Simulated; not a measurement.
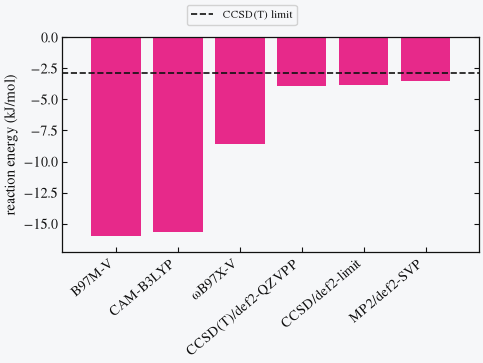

Electronic reaction energy of GeSiH₃OCl₂F (F[Si](Cl)(Cl)[O][GeH3]) + HF (F) → SiCl₂F₂ (F[Si](F)(Cl)Cl) + GeH₄O ([OH][GeH3]) (SMILES in brackets) at several levels (functionals in def2-TZVPP unless a basis is named), isolated molecules at PBE0-D4 triple-zeta geometries, minima by their frequencies, no zero-point or thermal terms. The line is frozen-core CCSD(T) at the basis limit (MP2 extrapolated from triple and quadruple zeta, plus CCSD(T) less MP2 in a smaller set). No dispersion term is added to CAM-B3LYP. The distance of CCSD(T)/def2-QZVPP and MP2/def2-SVP to the limit includes basis error.

Q: What range do the values span, the line included?

A: From −16.0 kJ/mol (B97M-V) to −2.9 kJ/mol (CCSD(T) limit).

Q: Give the values.

A:
| level | kJ/mol | less CCSD(T) limit |
| --- | --- | --- |
| B97M-V | −16.0 | −13.1 |
| CAM-B3LYP | −15.7 | −12.8 |
| ωB97X-V | −8.6 | −5.7 |
| CCSD(T)/def2-QZVPP | −3.9 | −1.0 |
| CCSD/def2-limit | −3.9 | −1.0 |
| MP2/def2-SVP | −3.5 | −0.6 |
| CCSD(T) limit | −2.9 | 0.0 |

Caveats: no scalar relativity up to krypton; outer-core shells are correlated without core-valence functions, which makes the correlated values less sure; one conformer of each flexible molecule.
